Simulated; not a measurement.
# Blue phosphorene monolayer in a perpendicular field

What dipole does a perpendicular field induce in the blue phosphorene monolayer, and does the gap follow? A positive field points along +c.

Main program and level: unnamed code; plane-wave DFT, PBE-D3(BJ), built-in PAW (set soft_1); PAW set soft_1.

### 1. The structure

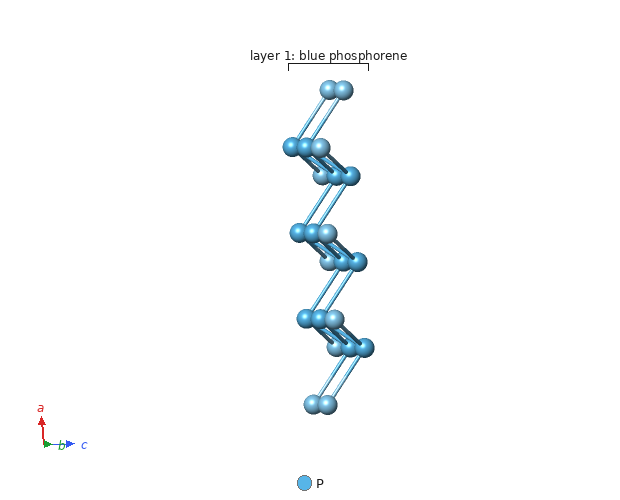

The cell as given, from the side, with the c axis across the page (phosphorus blue). 3×2×1 cells are drawn. Some periodic images of atoms are drawn too.

The cell holds 2 atoms: 2 P. Cell: a = 3.280 Å, b = 3.280 Å, c = 33.440 Å, α = 90.0°, β = 90.0°, γ = 120.0°. Vacuum lies along c.

### 2. Relaxation

The starting cell is a guess, so the in-plane lattice and the atoms are relaxed first, with the slab cut off from its images along the normal.

input.yaml

```yaml
crystal:
  lattice:
    - [3.28, 0.0, 0.0]
    - [-1.64, 2.8405633244, 0.0]
    - [0.0, 0.0, 33.4399999991]
  atoms:
    - { symbol: P, position: [0.6666666667, 0.3333333333, 0.4814593302] }
    - { symbol: P, position: [0.3333333333, 0.6666666667, 0.5185406698] }
  periodic: [true, true, false]
kpoints:
  mp_grid: { grid: [12, 12, 1] }
hamiltonian:
  xc: pbe
  dispersion: d3bj
  pseudopotentials: { kind: paw, paw: { folder: soft_1 } }
scf:
  occupations: { method: fermi_dirac, width: 0.05 }
  convergence: { dr2_threshold: 1.0e-09 }
relax:
  f_tol: 0.004
  max_steps: 90
  cell: {}
output:
  write_potential: true
  write_density: true
  volumetric_format: npy
```

Started as:

```console
dft run input.yaml --threads 2 --pin off --max-ram 3072MiB --backend cpu --events-out ev --progress --plain --runs-dir out
```

Numbers of over 12 decimals in the logs are rounded to 6 here.

The log of the run:

```text
Warning: relax.cell: scf.convergence.dr2_threshold = 1e-9 eV is looser than the 1.58305999271e-10 eV advised for a relaxation that steers and ends on the stress (1e-10 eV for each atom of the cell: 2, times the square of relax.cell.stress_2d_tol = 0.05 N/m over 11.2 Å (the atoms' height at the walk's start and 5 Å past either face), 4.448e-2 GPa, over a crystal's default 0.05). What an SCF threshold leaves in a stress goes as its square root, and in the free energy as the threshold itself, and one threshold admits the most on a small cell: [figures from the program's tests cut] Set scf.convergence.dr2_threshold to 1.58305999271e-10 eV or tighter. [rest of the remark cut]
Engine: dft, aarch64-unknown-linux-gnu
Pseudopotentials: kind: paw
Pseudopotential: P, paw, valence charge 5, recommended cutoff 420 eV (normal), soft_1/P.paw
Functional definition: PBE
  parameter kappa = 0.804
  parameter beta = 0.066725
  exchange = pbe_x(kappa = kappa, mu = beta*pi^2/3)
  correlation = pbe_c(beta = beta)
Crystal: 2 atoms, lattice volume = 311.562 Å³
Basis set: ecut = 420 eV, 6231 PW (Γ), exchange–correlation on 48×48×450 points (8 copies of the dense FFT grid, shifted against one another)
Bands: 9, of which v1, the nominal top of the filled ones, is band 5 counted from 1 (4 counted from 0)
Symmetry: 12 space group operations
Space group: P-3m1 (ITA 164), of the structure as read, at distance tolerance 6.8e-5 Å
k-points: 19 of 144
Non-local potential: P, projectors of the file, l = 0: 2, l = 1: 2, l = 2: 1
PAW form: soft (Blöchl's): semilocal exchange-correlation on the pseudo side does not see the compensation charge
PAW one-centre angular grid: P, 110 points (default); XC on 64 Gauss nodes
Initial density: superposition of atomic densities (neutral atoms: chi_scale 0, normalization atom)
Initial wavefunctions: pseudopotential atomic-orbital guess
Functional: x = pbe(κ = 0.804, μ = 0.219515), c = pbe(β = 0.066725)
SCF iter   1: F=—  HF=-1511.843551 eV  |F-HF|=—  |Δ(HF+E_count)|=         —  Δρ=1.36e-2  dr2=4.30e-1  ethr=3.10e-3  ⟨swp⟩=14.8  Hψ=2778  notcnv=0
preconditioner: auto → none  [insulator: Δε(μ)=1.965 eV  Ē_g=10.143 eV  σ=0.050 eV  W_gap=1.00  n_scr=16 (ndim 8)  ℏωp=6.7 eV  f_vac=0.809  D(μ)=0.00/eV (n_scr^D=0)  ε∞_Penn≈1.4]
SCF iter   2: F=—  HF=-1511.753292 eV  |F-HF|=—  |Δ(HF+E_count)|=   9.03e-2  Δρ=6.30e-3  dr2=7.95e-2  ethr=3.10e-3  ⟨swp⟩=2.2  Hψ=387  notcnv=0
SCF iter   3: F=—  HF=-1511.743307 eV  |F-HF|=—  |Δ(HF+E_count)|=   9.99e-3  Δρ=6.99e-4  dr2=1.35e-3  ethr=7.95e-4  ⟨swp⟩=3.4  Hψ=351  notcnv=0
SCF iter   4: F=—  HF=-1511.742665 eV  |F-HF|=—  |Δ(HF+E_count)|=   6.42e-4  Δρ=2.41e-4  dr2=2.32e-4  ethr=1.35e-5  ⟨swp⟩=3.6  Hψ=432  notcnv=0
SCF iter   5: F=—  HF=-1511.742588 eV  |F-HF|=—  |Δ(HF+E_count)|=   7.71e-5  Δρ=5.73e-5  dr2=1.28e-5  ethr=2.32e-6  ⟨swp⟩=2.8  Hψ=290  notcnv=0
SCF iter   6: F=—  HF=-1511.742584 eV  |F-HF|=—  |Δ(HF+E_count)|=   3.97e-6  Δρ=1.09e-5  dr2=5.24e-7  ethr=1.28e-7  ⟨swp⟩=2.7  Hψ=296  notcnv=0
SCF iter   7: F=—  HF=-1511.742559 eV  |F-HF|=—  |Δ(HF+E_count)|=   2.56e-5  Δρ=1.29e-6  dr2=5.64e-9  ethr=5.24e-9  ⟨swp⟩=3.2  Hψ=330  notcnv=0
SCF iter   8: F=-1511.742559 eV  HF=-1511.742559 eV  |F-HF|=3.16e-11  |Δ(HF+E_count)|=   2.57e-9  Δρ=1.35e-7  dr2=9.24e-11  ethr=1.00e-11  ⟨swp⟩=13.8  Hψ=1365  notcnv=0
SCF 1 converged in 8 iterations: F = -1511.742559 eV  dr2 = 9.24e-11
  greatest PAW one-centre occupation: 0.816 electrons in one spin orbital (limit 2), on the P atom at site 1 (counted from 0), in its partial waves of l = 0
relax step   1: F+E_penalty+E_count = -1511.74255869 eV  Δ(F+E_penalty+E_count) = +0.000e0 eV  max|allowed force component| = 1.738e-3 eV/Å  Δτ_max = 0.0000 Å  P = -0.700 N/m  Ω = 311.562 Å³  fix = [c, alpha, beta]  reactions: c +0.000 N/m  (8 SCF iters, accepted)
Crystal: 2 atoms, lattice volume = 307.780 Å³
Basis set: ecut = 420 eV, 6147 PW (Γ), exchange–correlation on 48×48×450 points (8 copies of the dense FFT grid, shifted against one another)
Initial density: handed on by an earlier stage of this run
Initial wavefunctions: those handed on with the density
iter 1 solved again at ethr=8.64e-6 eV; its pass at ethr=3.10e-3 eV (dr2=8.64e-4 eV) is discarded
SCF iter   1: F=—  HF=-1511.745513 eV  |F-HF|=—  |Δ(HF+E_count)|=         —  Δρ=3.83e-4  dr2=1.08e-3  ethr=8.64e-6  ⟨swp⟩=3.9  Hψ=2143  notcnv=0
preconditioner: auto → none  [insulator: Δε(μ)=1.973 eV  Ē_g=10.047 eV  σ=0.050 eV  W_gap=1.00  n_scr=16 (ndim 8)  ℏωp=6.7 eV  f_vac=0.814  D(μ)=0.00/eV (n_scr^D=0)  ε∞_Penn≈1.4]
SCF iter   2: F=—  HF=-1511.745079 eV  |F-HF|=—  |Δ(HF+E_count)|=   4.33e-4  Δρ=1.03e-4  dr2=2.18e-5  ethr=8.64e-6  ⟨swp⟩=2.5  Hψ=269  notcnv=0
SCF iter   3: F=—  HF=-1511.745082 eV  |F-HF|=—  |Δ(HF+E_count)|=   2.76e-6  Δρ=4.51e-5  dr2=3.65e-6  ethr=2.18e-7  ⟨swp⟩=3.2  Hψ=333  notcnv=0
SCF iter   4: F=—  HF=-1511.745081 eV  |F-HF|=—  |Δ(HF+E_count)|=   8.43e-7  Δρ=5.86e-6  dr2=7.40e-8  ethr=3.65e-8  ⟨swp⟩=2.8  Hψ=296  notcnv=0
SCF iter   5: F=—  HF=-1511.745056 eV  |F-HF|=—  |Δ(HF+E_count)|=   2.49e-5  Δρ=7.15e-7  dr2=9.89e-10  ethr=1.00e-11  ⟨swp⟩=11.9  Hψ=1583  notcnv=0
SCF iter   6: F=-1511.745056 eV  HF=-1511.745056 eV  |F-HF|=2.50e-12  |Δ(HF+E_count)|=  4.18e-10  Δρ=7.65e-8  dr2=2.18e-11  ethr=9.89e-12  ⟨swp⟩=8.3  Hψ=1122  notcnv=0
SCF 2 converged in 6 iterations: F = -1511.745056 eV  dr2 = 2.18e-11
relax step   2: F+E_penalty+E_count = -1511.74505647 eV  Δ(F+E_penalty+E_count) = -2.498e-3 eV  max|allowed force component| = 1.457e-1 eV/Å  Δτ_max = 0.0067 Å  P = -0.268 N/m  Ω = 307.780 Å³  energy of the carried Pulay correction = +1.841e-5 eV  fix = [c, alpha, beta]  reactions: c -0.000 N/m  (6 SCF iters, accepted)
Crystal: 2 atoms, lattice volume = 304.164 Å³
Basis set: ecut = 420 eV, 6039 PW (Γ), exchange–correlation on 48×48×450 points (8 copies of the dense FFT grid, shifted against one another)
iter 1 solved again at ethr=7.99e-6 eV; its pass at ethr=3.10e-3 eV (dr2=7.99e-4 eV) is discarded
SCF iter   1: F=—  HF=-1511.743307 eV  |F-HF|=—  |Δ(HF+E_count)|=         —  Δρ=4.94e-4  dr2=7.17e-4  ethr=7.99e-6  ⟨swp⟩=4.1  Hψ=2205  notcnv=0
preconditioner: auto → none  [insulator: Δε(μ)=1.960 eV  Ē_g=10.159 eV  σ=0.050 eV  W_gap=1.00  n_scr=16 (ndim 8)  ℏωp=6.7 eV  f_vac=0.814  D(μ)=0.00/eV (n_scr^D=0)  ε∞_Penn≈1.4]
SCF iter   2: F=—  HF=-1511.743101 eV  |F-HF|=—  |Δ(HF+E_count)|=   2.07e-4  Δρ=2.02e-4  dr2=9.99e-5  ethr=7.17e-6  ⟨swp⟩=1.9  Hψ=240  notcnv=0
SCF iter   3: F=—  HF=-1511.743073 eV  |F-HF|=—  |Δ(HF+E_count)|=   2.76e-5  Δρ=2.55e-5  dr2=9.82e-7  ethr=9.99e-7  ⟨swp⟩=2.5  Hψ=280  notcnv=0
SCF iter   4: F=—  HF=-1511.743049 eV  |F-HF|=—  |Δ(HF+E_count)|=   2.38e-5  Δρ=3.60e-6  dr2=5.16e-8  ethr=9.82e-9  ⟨swp⟩=3.3  Hψ=353  notcnv=0
SCF iter   5: F=—  HF=-1511.743049 eV  |F-HF|=—  |Δ(HF+E_count)|=   6.21e-9  Δρ=9.91e-7  dr2=3.80e-9  ethr=5.16e-10  ⟨swp⟩=3.5  Hψ=345  notcnv=0
SCF iter   6: F=-1511.743049 eV  HF=-1511.743049 eV  |F-HF|=8.73e-11  |Δ(HF+E_count)|=  3.41e-10  Δρ=2.83e-7  dr2=1.08e-10  ethr=1.00e-11  ⟨swp⟩=12.3  Hψ=1226  notcnv=0
SCF 3 converged in 6 iterations: F = -1511.743049 eV  dr2 = 1.08e-10
  greatest PAW one-centre occupation: 0.815 electrons in one spin orbital (limit 2), on the P atom at site 1 (counted from 0), in its partial waves of l = 0
relax step   3: F+E_penalty+E_count = -1511.74304908 eV  Δ(F+E_penalty+E_count) = +2.007e-3 eV  max|allowed force component| = 2.673e-1 eV/Å  Δτ_max = 0.0102 Å  P = +0.527 N/m  Ω = 304.164 Å³  energy of the carried Pulay correction = +3.623e-5 eV  fix = [c, alpha, beta]  (6 SCF iters, rejected (line search))
[...]
relax step   4: F+E_penalty+E_count = -1511.74591637 eV  Δ(F+E_penalty+E_count) = -8.599e-4 eV  max|allowed force component| = 2.644e-3 eV/Å  Δτ_max = 0.0036 Å  P = -0.008 N/m  Ω = 306.580 Å³  energy of the carried Pulay correction = +2.430e-5 eV  fix = [c, alpha, beta]  reactions: c -0.000 N/m  (5 SCF iters, accepted)
Initial wavefunctions: pseudopotential atomic-orbital guess (no wavefunctions were taken with the density)
iter 1 solved again at ethr=1.37e-6 eV; its pass at ethr=3.10e-3 eV (dr2=1.37e-4 eV) is discarded
SCF iter   1: F=—  HF=-1511.745921 eV  |F-HF|=—  |Δ(HF+E_count)|=         —  Δρ=1.99e-6  dr2=8.88e-9  ethr=1.37e-6  ⟨swp⟩=5.0  Hψ=3553  notcnv=0
eigensolver tolerance schedule: the retry pair's looser diagonalisation over-reported the residual by 15461.29 of it (diagonalisation noise at an unbounded share of the residual, at the tolerance the schedule requests for it); recorded, not acted on — ethr = c·dr2/N_el stays at c = 1.0e-1
preconditioner: auto → none  [insulator: Δε(μ)=1.980 eV  Ē_g=10.078 eV  σ=0.050 eV  W_gap=1.00  n_scr=16 (ndim 8)  ℏωp=6.7 eV  f_vac=0.814  D(μ)=0.00/eV (n_scr^D=0)  ε∞_Penn≈1.4]
SCF iter   2: F=—  HF=-1511.745896 eV  |F-HF|=—  |Δ(HF+E_count)|=   2.54e-5  Δρ=1.21e-6  dr2=4.16e-9  ethr=8.88e-11  ⟨swp⟩=6.3  Hψ=607  notcnv=0
SCF iter   3: F=-1511.745896 eV  HF=-1511.745896 eV  |F-HF|=9.58e-10  |Δ(HF+E_count)|=  4.72e-10  Δρ=8.37e-7  dr2=9.57e-10  ethr=1.00e-11  ⟨swp⟩=16.8  Hψ=1858  notcnv=0
SCF 5 converged in 3 iterations: F = -1511.745896 eV  dr2 = 9.57e-10
relax step   5: F+E_penalty+E_count = -1511.74589591 eV  Δ(F+E_penalty+E_count) = +2.045e-5 eV  max|allowed force component| = 2.609e-3 eV/Å  Δτ_max = 0.0000 Å  P = -0.009 N/m  Ω = 306.580 Å³  fix = [c, alpha, beta]  reactions: c -0.000 N/m  stress off target by 8.93e-3 N/m on what of the cell is left free  SCF on the basis re-selected at this cell (its energy is not comparable with the rows above)  (3 SCF iters)
basis re-selected at this cell: Δ(F+E_penalty+E_count) = +2.045e-5 eV, ΔP = -0.001 N/m vs the last step (what re-selecting the basis moved, of the pressure what is left beyond the Pulay correction that the steps carried, after the strain that the cell walked since its last selection, with what the two solves' SCF thresholds leave and, on support functions, any second-order correction that the steps lacked; it is no m [...]
SCF converged after 3 iterations
Free energy (F): -1511.745896 eV
Harris-Foulkes:  -1511.745896 eV  (|F-HF|=9.58e-10)
Internal energy: -1511.745896 eV  (E = F + TS)
E sigma→0 (E₀):  -1511.745896 eV
Fermi energy:    -5.183175 eV
--- Per-component energies (eV) ---
  E_band       = -113.846461
  E_kinetic    = 135.711044
  E_local      = -7390.155078  (includes V_loc(G=0)·N_el)
  E_nonlocal   = 65.362502
  E_hartree    = 3605.615570
  E_xc         = -144.729476
  E_vxc        = -120.566167  (∫ρ·V_xc dr)
  E_paw        = -1116.336529  (= ΣΔE_a)
  E_vpaw       = -15.429211  (= ΣTr[D̂ρ^β])
  E_aug_tail   = -0.000001  (compensation charges beyond the density's cutoff)
  E_ewald      = 3333.213576
  E_disp       = -0.427504  (pairwise vdW)
  E_smearing   = -0.000000  (= −TS)
  E_closure    = -0.000000  (closes the sum)
  Σ components = -1511.745896   (vs F -1511.745896, Δ=0.00e0)
--- Forces (eV/Å), atoms counted from 1 ---
  atom   1  P      0.00000000    -0.00000000     0.00260921
  atom   2  P      0.00000000     0.00000000    -0.00260921
  max |Σ_I F_I| component: 3.70e-17 eV/Å
--- 2D stress c σ (N/m, compression-positive) ---
       -0.008932       0.000000      -0.000000
       -0.000000      -0.008932       0.000000
       -0.000000       0.000000      -0.000000
  P = ½ c Tr σ = -0.0089 N/m
--- Band table (eV; the first three rows and the last of 19) ---
  k-point 0: bands = ["-20.3955", "-12.6354", "-6.6413", "-6.1970", "-6.1970", "-2.1721", "-2.1684", "-2.1684", "-0.8362"]
  k-point 1: bands = ["-20.2815", "-12.5555", "-7.0978", "-6.5721", "-6.4538", "-2.4776", "-1.8427 (-1.8427°)", "-1.3288", "-0.6832"]
  k-point 2: bands = ["-19.9416", "-12.3578", "-8.7279", "-7.0055", "-6.3938", "-3.1674", "-1.1942 (-1.1942°)", "-0.4613", "-0.2415"]
  k-point 18: bands = ["-15.8166", "-15.8166", "-11.5748", "-7.9025", "-7.9025", "-4.0386", "-0.6157", "-0.6157", "2.1640"]
  ° read free of the cell's end (the report's vacuum.weakly_bound_levels)
--- Relaxed structure (4 steps of the walk, 3 accepted, 1 SCFs on fresh bases) ---
  F+E_penalty+E_count = -1511.74589591 eV   max|allowed force component| = 2.609e-3 eV/Å   (the final SCF, on the basis selected at the relaxed cell)
  cell:  # Å, volume = 306.5799 Å³
    - [3.253669, 0, 0]
    - [-1.626835, 2.817760, 0]
    - [0, 0, 33.4399999991]
  atoms:
    - { symbol: P, position: [0.666667, 0.333333, 0.481369] }
    - { symbol: P, position: [0.333333, 0.666667, 0.518631] }
```

Run time: 6.9 s. Hardware: 2 threads of Arm Neoverse V2, shared host; peak memory 0.46 GiB; 13 s of CPU time.

The steps of the relaxation:

```
step  energy less that of the first step (eV)  largest force component (eV/Å)  volume (Å³)
   1                                   0.0000                          0.0017       311.56
   2                                  -0.0025                          0.1457       307.78
   3                                  -0.0005                          0.2673       304.16
   4                                  -0.0034                          0.0026       306.58
  5*                                  -0.0033                          0.0026       306.58
```

Relaxation steps marked * repeat the geometry before them on a plane-wave basis chosen anew for their cell, so energy and pressure can jump there. Relaxation step 3 was tried and not accepted.

Forces are held to the 12 operations that the run works with; a distortion that breaks them can't arise in this run.

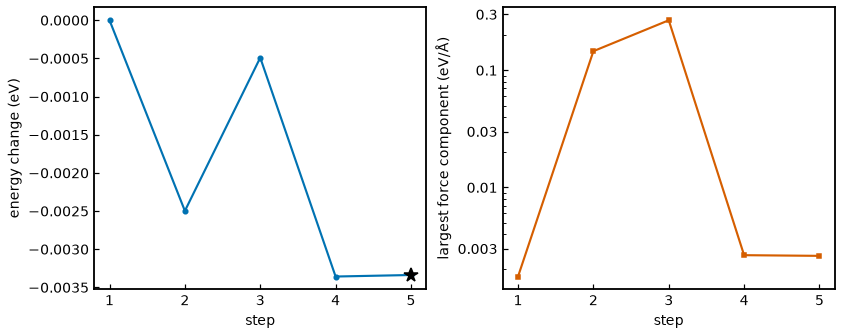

Energy and largest force along the relaxation. Stars mark steps on a basis chosen anew.

```
cell as run  before  after  change
      a (Å)   3.280  3.254  -0.8 %
      b (Å)   3.280  3.254  -0.8 %
```

The relaxed structure:

```
P
1.0
     3.25367    0.00000    0.00000
    -1.62683    2.81776    0.00000
     0.00000    0.00000   33.44000
P
2
Direct
  0.66667 0.33333 0.48137
  0.33333 0.66667 0.51863
```

Numbers from this step:

```yaml
gap_on_the_k_mesh: 1.980 eV
```

The lattice constant a goes from 3.280 to 3.254 Å.

(Part 1 of 2 ends here.)

[Logs are printed without paths, hosts, clocks, repeated set-up lines and the standing remarks that a program may print on its own settings, such as how far it seeks lower states.]

[Hosts, paths, dates, database ids (printed as entryN), source tags and the programs' standing remarks are cut or masked in the printed files.]

[Maps of the electrostatic potential energy from the program leave out the sawtooth potential of an applied field or a dipole correction, so their vacuum need not be flat; planar profiles and work functions include it.]
